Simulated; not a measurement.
# fcc Cu(100) / fcc Pd(100) interface: specific resistance, part 2 of 3

Aim: the specific resistance of the fcc Cu(100) / fcc Pd(100) interface.

unnamed code; plane-wave DFT, PBE, PAW files; ballistic transport by layer matching (Landauer), zero bias; PAW set soft_1 (the session's first sound run).

So far, twice the interface resistance (2AR, or 2AR* for magnets) (fΩ m²): step 3 (resistance: PBE) 1.41.

## 4. Transmission: PBE, coarse mesh, least span asked of the mesh across the current 40 Å

The same cell on a mesh a third as fine shows what a quick run would give. To save time only the energies from -0.06 to 0.06 eV are solved. The mesh is 16×16 and the cutoff, the files' own for this level, 420 eV.

This step: plane-wave DFT, PBE, PAW files; ballistic transport by layer matching (Landauer), zero bias; PAW set soft_1.

input.yaml

```yaml
crystal:
  lattice:
    - [2.6533333436, 0.0, 0.0]
    - [0.0, 2.6533333436, 0.0]
    - [0.0, 0.0, 37.6747782303]
  atoms:
    - { symbol: Cu, position: [0.0, 0.0, 0.0265429565] }
    - { symbol: Cu, position: [0.5, 0.5, 0.0710692109] }
    - { symbol: Cu, position: [0.0, 0.0, 0.1155954653] }
    - { symbol: Cu, position: [0.5, 0.5, 0.1601217196] }
    - { symbol: Cu, position: [0.0, 0.0, 0.204647974] }
    - { symbol: Cu, position: [0.5, 0.5, 0.2491742284] }
    - { symbol: Cu, position: [0.0, 0.0, 0.2937004828] }
    - { symbol: Cu, position: [0.5, 0.5, 0.3382267372] }
    - { symbol: Cu, position: [0.0, 0.0, 0.3827529916] }
    - { symbol: Cu, position: [0.5, 0.5, 0.4272792459] }
    - { symbol: Pd, position: [0.0, 0.0, 0.4772792459] }
    - { symbol: Pd, position: [0.5, 0.5, 0.5327529916] }
    - { symbol: Pd, position: [0.0, 0.0, 0.5882267372] }
    - { symbol: Pd, position: [0.5, 0.5, 0.6437004828] }
    - { symbol: Pd, position: [0.0, 0.0, 0.6991742284] }
    - { symbol: Pd, position: [0.5, 0.5, 0.754647974] }
    - { symbol: Pd, position: [0.0, 0.0, 0.8101217196] }
    - { symbol: Pd, position: [0.5, 0.5, 0.8655954653] }
    - { symbol: Pd, position: [0.0, 0.0, 0.9210692109] }
    - { symbol: Pd, position: [0.5, 0.5, 0.9765429565] }
kpoints:
  mp_grid: { grid: [14, 14, 1] }
hamiltonian:
  xc: pbe
  pseudopotentials: { kind: paw, paw: { folder: soft_1 } }
scf:
  occupations: { method: fermi_dirac, width: 0.1 }
output:
  transmission:
    leads: [[4, 5], [14, 15]]
    kmesh: [16, 16]
    e_range: [-0.06, 0.06]
    de: 0.04
  write_potential: true
  write_density: true
  volumetric_format: npy
```

Command:

```console
dft run input.yaml --threads 4 --pin off --max-ram 15360MiB --backend cpu --events-out ev --progress --plain --runs-dir out
```

Numbers of over 12 decimals in the logs are rounded to 6 here.

What it wrote:

```text
[...]
Crystal: 20 atoms, lattice volume = 265.237 Å³
Basis set: ecut = 420 eV, 5217 PW (Γ)
Bands: 222, of which v1, the nominal top of the filled ones, is band 185 counted from 1 (184 counted from 0)
Symmetry: 16 space group operations
[...]
k-points: 36 of 196
[...]
SCF iter   1: F=—  HF=-136015.380985 eV  |F-HF|=—  |Δ(HF+E_count)|=         —  Δρ=2.24e-1  dr2=2.39e3  ethr=3.10e-3  ⟨swp⟩=4.5  Hψ=24137  notcnv=0  defer=140
[...]
SCF iter  16: F=-135981.080895 eV  HF=-135981.080895 eV  |F-HF|=3.40e-8  |Δ(HF+E_count)|=   1.17e-8  Δρ=2.85e-6  dr2=3.29e-8  ethr=2.70e-11  ⟨swp⟩=8.9  Hψ=27285  notcnv=0
SCF 1 converged in 16 iterations: F = -135981.080895 eV  dr2 = 3.29e-8
[...]
transmission: 156 of 1530 steps passed
transmission: 308 of 1530 steps passed
[...]
transmission: 1530 of 1530 steps passed
SCF converged after 16 iterations
Free energy (F): -135981.080895 eV
[...]
Internal energy: -135980.452094 eV  (E = F + TS)
E sigma→0 (E₀):  -135980.766494 eV
Entropy (-TS):   -0.628801 eV (-31.440 meV/atom)
Fermi energy:    18.202577 eV
[...]
--- Band table (eV; the first three rows and the last of 36) ---
  k-point 0: bands = [... 181 lower, 17.6013, 17.6833, 17.7800, 17.8845, 17.9044, 17.9044, 17.9884, 18.0834, ... 33 higher]
  k-point 1: bands = [... 181 lower, 17.5629, 17.6571, 17.7162, 17.7718, 17.8096, 17.8674, 17.9980, 18.0019, ... 33 higher]
  k-point 2: bands = [... 181 lower, 17.5159, 17.5523, 17.7070, 17.7173, 17.7693, 17.8070, 17.8338, 17.9147, ... 33 higher]
  k-point 35: bands = [... 181 lower, 19.2437, 20.0326, 20.0326, 20.9588, 20.9588, 21.9391, 21.9391, 22.4596, ... 33 higher]
--- Transmission ---
  basis      : 61 plane waves across, 34 finite elements along
  points     : 45, standing for a mesh of 16 x 16
[...]
channels       : 1.003906e0 a spin
    conductance    : none, the energies end too early or step too widely for 300 K: set another output.transmission.e_range or a lower de, or, where they end at an eighth of basis.ecutwfc, a higher one
    slowest decay  : 0.1469 /Å at (0.5000, 0.3750)
[...]
channels       : 1.453125e0 a spin
[...]
slowest decay  : 0.0410 /Å at (0.4375, 0.4375)
  junction   : crystal 0 to crystal 1, 9.25 to 25.99 Å
    transmission   : 6.494855e-1 a spin
[...]
```

It took 72 s on 4 threads of Arm Neoverse V1, shared host; peak memory 2.3 GiB.

The run finished; it serves as a test, and its numbers are not taken as the result.

## 5. Resistance: PBE, coarse mesh

This step: plane-wave DFT, PBE, PAW files; ballistic transport by layer matching (Landauer), zero bias; specific resistance of one interface, 1/T less the mean of the leads' 1/N; PAW set soft_1.

This step gave:

```
area resistance                                           : 0.6882 fΩ m²
T over the leads' mean channel count                      : 0.5195
twice the interface resistance (2AR, or 2AR* for magnets) : 1.376 fΩ m²
```

Twice the interface resistance is 1.38 fΩ m² here, against 1.41 in the first run; 51.9 % of the two leads' mean channel count pass, 51.8 % before.

## 6. Transmission: LDA

The functional changes to LDA at the same atoms, which shifts d bands against the Fermi level. To save time only the energies from -0.06 to 0.06 eV are solved. The mesh is 46×46 and the cutoff, the files' own for this level, 420 eV.

This step: plane-wave DFT, LDA, PAW files; ballistic transport by layer matching (Landauer), zero bias; PAW set soft_1.

Edit input.yaml of step 4 so:

```diff
@@ -29,4 +29,4 @@
 hamiltonian:
-  xc: pbe
-  pseudopotentials: { kind: paw, paw: { folder: soft_1 } }
+  xc: lda
+  pseudopotentials: { kind: paw, paw: { folder: soft_1 }, xc_functional: pbe }
 scf:
@@ -36,3 +36,3 @@
     leads: [[4, 5], [14, 15]]
-    kmesh: [16, 16]
+    kmesh: [46, 46]
     e_range: [-0.06, 0.06]
```

What it wrote:

```text
[...]
Crystal: 20 atoms, lattice volume = 265.237 Å³
Basis set: ecut = 420 eV, 5217 PW (Γ)
Bands: 222, of which v1, the nominal top of the filled ones, is band 185 counted from 1 (184 counted from 0)
Symmetry: 16 space group operations
[...]
k-points: 36 of 196
[...]
SCF iter   1: F=—  HF=-134044.844691 eV  |F-HF|=—  |Δ(HF+E_count)|=         —  Δρ=2.42e-1  dr2=2.64e3  ethr=3.10e-3  ⟨swp⟩=4.6  Hψ=24589  notcnv=0  defer=148
[...]
SCF iter  15: F=-134003.320337 eV  HF=-134003.320337 eV  |F-HF|=6.36e-8  |Δ(HF+E_count)|=   3.10e-8  Δρ=3.53e-6  dr2=6.48e-8  ethr=2.70e-11  ⟨swp⟩=8.6  Hψ=30547  notcnv=0
SCF 1 converged in 15 iterations: F = -134003.320337 eV  dr2 = 6.48e-8
[...]
transmission: 1020 of 10200 steps passed
transmission: 2040 of 10200 steps passed
[...]
transmission: 10200 of 10200 steps passed
SCF converged after 15 iterations
Free energy (F): -134003.320337 eV
[...]
Internal energy: -134002.681851 eV  (E = F + TS)
E sigma→0 (E₀):  -134003.001094 eV
Entropy (-TS):   -0.638486 eV (-31.924 meV/atom)
Fermi energy:    17.797212 eV
[...]
--- Band table (eV; the first three rows and the last of 36) ---
  k-point 0: bands = [... 181 lower, 17.2165, 17.3007, 17.3990, 17.5035, 17.5035, 17.5046, 17.6091, 17.7044, ... 33 higher]
  k-point 1: bands = [... 181 lower, 17.1691, 17.2732, 17.3268, 17.3501, 17.4214, 17.4849, 17.6109, 17.6198, ... 33 higher]
  k-point 2: bands = [... 181 lower, 17.1234, 17.1665, 17.3227, 17.3279, 17.3461, 17.3871, 17.4499, 17.5274, ... 33 higher]
  k-point 35: bands = [... 181 lower, 18.8507, 19.6334, 19.6334, 20.5491, 20.5491, 21.5146, 21.5146, 21.9662, ... 33 higher]
--- Transmission ---
  basis      : 61 plane waves across, 34 finite elements along
  points     : 300, standing for a mesh of 46 x 46
[...]
channels       : 9.948015e-1 a spin
[...]
slowest decay  : 0.0721 /Å at (0.5000, 0.3261)
[...]
channels       : 1.451796e0 a spin
[...]
slowest decay  : 0.0131 /Å at (0.4565, 0.4130)
  junction   : crystal 0 to crystal 1, 9.25 to 25.99 Å
    transmission   : 6.383387e-1 a spin
[...]
```

Run time: 1.9 min. Hardware: 4 threads; peak memory 2.2 GiB; 7.2 min of CPU time.

This step gave:

```
free energy             : -134003.3203 eV
energy at zero smearing : -134003.0011 eV
Fermi energy            : 17.80 eV
```

Per spin. Table of transmission, zone mean by energy, zero at the Fermi level:

```csv
energy (eV),"transmission, zone mean"
-0.0600,0.657
-0.0200,0.638
0.0200,0.601
0.0600,0.578
```

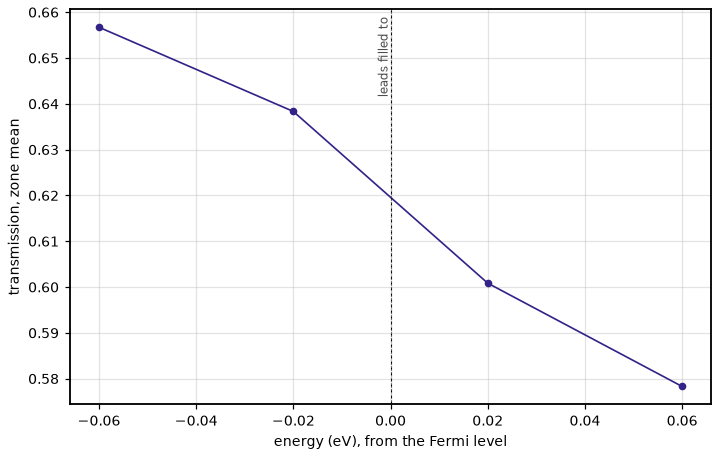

Transmission, zone mean against energy.

Over the solved energies the transmission per spin lies between 0.578 and 0.657, out of 0.991 channels of the lead on average (up to 0.995).

## 7. Resistance: LDA

This step: plane-wave DFT, LDA, PAW files; ballistic transport by layer matching (Landauer), zero bias; specific resistance of one interface, 1/T less the mean of the leads' 1/N; PAW set soft_1.

Numbers from this step:

```
area resistance                                           : 0.6848 fΩ m²
T over the leads' mean channel count                      : 0.5185
twice the interface resistance (2AR, or 2AR* for magnets) : 1.370 fΩ m²
```

Twice the interface resistance is 1.37 fΩ m² here, against 1.41 in the first run; 51.8 % of the two leads' mean channel count pass, 51.8 % before.

## 8. Transmission: r2SCAN, cutoff 500 eV

The same with r2SCAN, the dearer rung. To save time only the energies from -0.06 to 0.06 eV are solved. The mesh is 46×46 and the cutoff, the files' own for this level, 500 eV.

This step: plane-wave DFT, r2SCAN, PAW files; ballistic transport by layer matching (Landauer), zero bias; PAW set soft_1.

Edit input.yaml of step 6 so:

```diff
@@ -29,4 +29,4 @@
 hamiltonian:
-  xc: lda
-  pseudopotentials: { kind: paw, paw: { folder: soft_1 }, xc_functional: pbe }
+  xc: r2scan
+  pseudopotentials: { kind: paw, paw: { folder: soft_1 } }
 scf:
```

What it wrote:

```text
[...]
Crystal: 20 atoms, lattice volume = 265.237 Å³
Basis set: ecut = 500 eV, 6661 PW (Γ), exchange–correlation on 80×80×1152 points (64 copies of the dense FFT grid, shifted against one another)
Bands: 222, of which v1, the nominal top of the filled ones, is band 185 counted from 1 (184 counted from 0)
Symmetry: 16 space group operations
[...]
k-points: 36 of 196
[...]
SCF iter   1: F=—  HF=-136196.709206 eV  |F-HF|=—  |Δ(HF+E_count)|=         —  Δρ=2.02e-1  dr2=2.05e3  dr2_τ=3.92e0  ethr=3.10e-3  ⟨swp⟩=4.5  Hψ=24382  notcnv=0  defer=234
[...]
SCF iter  23: F=-136170.400130 eV  HF=-136170.400130 eV  |F-HF|=3.25e-8  |Δ(HF+E_count)|=   4.74e-9  Δρ=3.49e-6  dr2=4.27e-8  dr2_τ=1.49e-9  ethr=2.70e-11  ⟨swp⟩=9.0  Hψ=27725  notcnv=0
SCF 1 converged in 23 iterations: F = -136170.400130 eV  dr2 = 4.27e-8
[...]
transmission: 870 of 8700 steps passed
transmission: 1740 of 8700 steps passed
[...]
transmission: 8700 of 8700 steps passed
SCF converged after 23 iterations
Free energy (F): -136170.400130 eV
[...]
Internal energy: -136169.817673 eV  (E = F + TS)
E sigma→0 (E₀):  -136170.108901 eV
Entropy (-TS):   -0.582458 eV (-29.123 meV/atom)
Fermi energy:    17.994779 eV
[...]
--- Band table (eV; the first three rows and the last of 36) ---
  k-point 0: bands = [... 181 lower, 17.3235, 17.3986, 17.4970, 17.6044, 17.6737, 17.6737, 17.7119, 17.8109, ... 33 higher]
  k-point 1: bands = [... 181 lower, 17.3720, 17.3752, 17.4450, 17.5467, 17.5897, 17.5929, 17.7336, 17.7376, ... 33 higher]
  k-point 2: bands = [... 181 lower, 17.2453, 17.2696, 17.4294, 17.4487, 17.5603, 17.5825, 17.6204, 17.6518, ... 33 higher]
  k-point 35: bands = [... 181 lower, 19.1048, 19.9250, 19.9250, 20.8998, 20.8998, 21.9392, 21.9392, 22.6047, ... 33 higher]
--- Transmission ---
  basis      : 69 plane waves across, 29 finite elements along
  points     : 300, standing for a mesh of 46 x 46
[...]
channels       : 9.872401e-1 a spin
[...]
slowest decay  : 0.0198 /Å at (0.4783, 0.3913)
[...]
channels       : 1.385161e0 a spin
[...]
slowest decay  : 0.0116 /Å at (0.4783, 0.3913)
  junction   : crystal 0 to crystal 1, 9.25 to 25.99 Å
    transmission   : 5.994539e-1 a spin
[...]
```

Run time: 3.5 min. Hardware: 4 threads; peak memory 3.1 GiB; 14 min of CPU time.

This step gave:

| Item | Value |
| --- | --- |
| free energy | -136170.4001 eV |
| energy at zero smearing | -136170.1089 eV |
| Fermi energy | 17.99 eV |
| step of the upper lead's potential | 0.3 meV |

Per spin. The transmission, zone mean by energy, zero at the Fermi level:

```
energy (eV)  transmission, zone mean
    -0.0600                    0.608
    -0.0200                    0.599
     0.0200                    0.568
     0.0600                    0.538
```

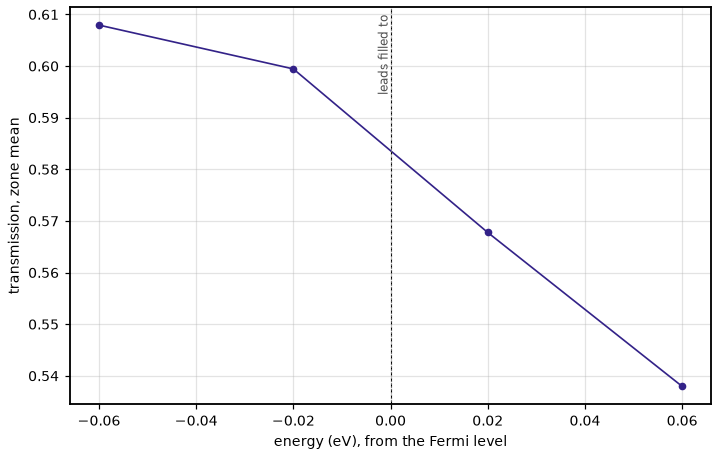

Transmission, zone mean, plotted against energy.

Over the solved energies the transmission per spin lies between 0.538 and 0.608, out of 0.985 channels of the lead on average (up to 0.987).

## 9. Resistance: r2SCAN

This step: plane-wave DFT, r2SCAN, PAW files; ballistic transport by layer matching (Landauer), zero bias; specific resistance of one interface, 1/T less the mean of the leads' 1/N; PAW set soft_1.

This step gave:

```yaml
area_resistance: 0.7526 fΩ m²
t_over_the_leads_mean_channel_count: 0.5127
twice_the_interface_resistance_2ar_or_2ar_star_for_magnets: 1.505 fΩ m²
```

Twice the interface resistance is 1.51 fΩ m² here, against 1.41 in the first run; 51.3 % of the two leads' mean channel count pass, 51.8 % before.

## 10. Transmission: PBE on the lower metal's lattice, k-mesh 15×15×1, in plane spacing 2.5562 Å

The common lattice is now the lower metal's own, which puts all the misfit on the upper one. To save time only the energies from -0.06 to 0.06 eV are solved. The mesh is 48×48 and the cutoff, the files' own for this level, 420 eV.

This step: plane-wave DFT, PBE, PAW files; ballistic transport by layer matching (Landauer), zero bias; PAW set soft_1.

The cell differs from the one that the last finished run ended in (a 2.653 → 2.556 Å, b 2.653 → 2.556 Å, c 37.675 → 40.594 Å).

input.yaml

```yaml
crystal:
  lattice:
    - [2.5561627297, 0.0, 0.0]
    - [0.0, 2.5561627297, 0.0]
    - [0.0, 0.0, 40.5935784438]
  atoms:
    - { symbol: Cu, position: [0.0, 0.0, 0.0246344382] }
    - { symbol: Cu, position: [0.5, 0.5, 0.0691606926] }
    - { symbol: Cu, position: [0.0, 0.0, 0.113686947] }
    - { symbol: Cu, position: [0.5, 0.5, 0.1582132014] }
    - { symbol: Cu, position: [0.0, 0.0, 0.2027394557] }
    - { symbol: Cu, position: [0.5, 0.5, 0.2472657101] }
    - { symbol: Cu, position: [0.0, 0.0, 0.2917919645] }
    - { symbol: Cu, position: [0.5, 0.5, 0.3363182189] }
    - { symbol: Cu, position: [0.0, 0.0, 0.3808444733] }
    - { symbol: Cu, position: [0.5, 0.5, 0.4253707276] }
    - { symbol: Pd, position: [0.0, 0.0, 0.4753707276] }
    - { symbol: Pd, position: [0.5, 0.5, 0.5308444733] }
    - { symbol: Pd, position: [0.0, 0.0, 0.5863182189] }
    - { symbol: Pd, position: [0.5, 0.5, 0.6417919645] }
    - { symbol: Pd, position: [0.0, 0.0, 0.6972657101] }
    - { symbol: Pd, position: [0.5, 0.5, 0.7527394557] }
    - { symbol: Pd, position: [0.0, 0.0, 0.8082132014] }
    - { symbol: Pd, position: [0.5, 0.5, 0.863686947] }
    - { symbol: Pd, position: [0.0, 0.0, 0.9191606926] }
    - { symbol: Pd, position: [0.5, 0.5, 0.9746344382] }
kpoints:
  mp_grid: { grid: [15, 15, 1] }
hamiltonian:
  xc: pbe
  pseudopotentials: { kind: paw, paw: { folder: soft_1 } }
scf:
  occupations: { method: fermi_dirac, width: 0.1 }
output:
  transmission:
    leads: [[4, 5], [14, 15]]
    kmesh: [48, 48]
    e_range: [-0.06, 0.06]
    de: 0.04
  write_potential: true
  write_density: true
  volumetric_format: npy
```

What it wrote:

```text
[...]
Crystal: 20 atoms, lattice volume = 265.237 Å³
Basis set: ecut = 420 eV, 5203 PW (Γ)
Bands: 222, of which v1, the nominal top of the filled ones, is band 185 counted from 1 (184 counted from 0)
Symmetry: 16 space group operations
[...]
k-points: 36 of 225
[...]
SCF iter   1: F=—  HF=-136013.024444 eV  |F-HF|=—  |Δ(HF+E_count)|=         —  Δρ=2.20e-1  dr2=2.54e3  ethr=3.10e-3  ⟨swp⟩=4.6  Hψ=24201  notcnv=0  defer=170
[...]
SCF iter  16: F=-135979.935139 eV  HF=-135979.935139 eV  |F-HF|=5.63e-8  |Δ(HF+E_count)|=   4.37e-9  Δρ=3.11e-6  dr2=5.17e-8  ethr=2.70e-11  ⟨swp⟩=8.8  Hψ=27510  notcnv=0
SCF 1 converged in 16 iterations: F = -135979.935139 eV  dr2 = 5.17e-8
[...]
transmission: 1042 of 10400 steps passed
transmission: 2080 of 10400 steps passed
[...]
transmission: 10400 of 10400 steps passed
SCF converged after 16 iterations
Free energy (F): -135979.935139 eV
[...]
Internal energy: -135979.386202 eV  (E = F + TS)
E sigma→0 (E₀):  -135979.660670 eV
Entropy (-TS):   -0.548936 eV (-27.447 meV/atom)
Fermi energy:    18.211307 eV
[...]
--- Band table (eV; the first three rows and the last of 36) ---
  k-point 0: bands = [... 181 lower, 17.9799, 17.9799, 17.9961, 18.0177, 18.0496, 18.0938, 18.1489, 18.2010, ... 33 higher]
  k-point 1: bands = [... 181 lower, 17.8769, 17.9170, 17.9290, 17.9467, 17.9880, 18.0293, 18.0959, 18.1229, ... 33 higher]
  k-point 2: bands = [... 181 lower, 17.7444, 17.7534, 17.8230, 17.8500, 17.9427, 17.9472, 18.0295, 18.0618, ... 33 higher]
  k-point 35: bands = [... 181 lower, 20.0287, 20.1755, 20.6611, 20.9793, 21.4927, 21.8623, 22.4220, 22.6964, ... 33 higher]
--- Transmission ---
  basis      : 61 plane waves across, 32 finite elements along
  points     : 325, standing for a mesh of 48 x 48
[...]
channels       : 9.205729e-1 a spin
[...]
slowest decay  : 0.0869 /Å at (0.4792, 0.0000)
[...]
channels       : 1.201389e0 a spin
[...]
slowest decay  : 0.0277 /Å at (0.4167, 0.1042)
  junction   : crystal 0 to crystal 1, 9.83 to 27.88 Å
    transmission   : 5.707337e-1 a spin
[...]
```

Wall time 1.9 min (4 threads); peak memory 2.3 GiB; 7.2 min of CPU time.

Numbers from this step:

```
free energy                        : -135979.9351 eV
energy at zero smearing            : -135979.6607 eV
Fermi energy                       : 18.21 eV
cell area                          : 6.534 Å²
step of the lead's potential       : 1.1 meV
step of the upper lead's potential : 0.8 meV
```

Per spin. Table of transmission, zone mean by energy, zero at the Fermi level:

| energy (eV) | transmission, zone mean |
| --- | --- |
| -0.0600 | 0.580 |
| -0.0200 | 0.571 |
| 0.0200 | 0.547 |
| 0.0600 | 0.535 |

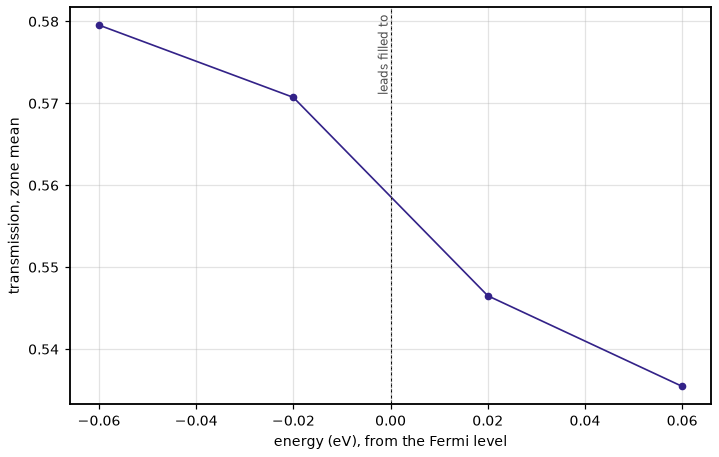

Transmission, zone mean, plotted against energy.

Over the solved energies the transmission per spin lies between 0.535 and 0.580, out of 0.916 channels of the lead on average (up to 0.921).

## 11. Resistance: PBE on the lower metal's lattice

This step: plane-wave DFT, PBE, PAW files; ballistic transport by layer matching (Landauer), zero bias; specific resistance of one interface, 1/T less the mean of the leads' 1/N; PAW set soft_1.

This step gave:

- area resistance: 0.6795 fΩ m²
- T over the leads' mean channel count: 0.5440
- twice the interface resistance (2AR, or 2AR* for magnets): 1.359 fΩ m²

Twice the interface resistance is 1.36 fΩ m² here, against 1.41 in the first run; 54.4 % of the two leads' mean channel count pass, 51.8 % before.

[end of part 2 of 3]

[Logs are printed without paths, hosts, clocks, repeated set-up lines and the standing remarks that a program may print on its own settings, such as how far it seeks lower states.]

[Hosts, paths, dates, database ids (printed as entryN), source tags and the programs' standing remarks are cut or masked in the printed files.]
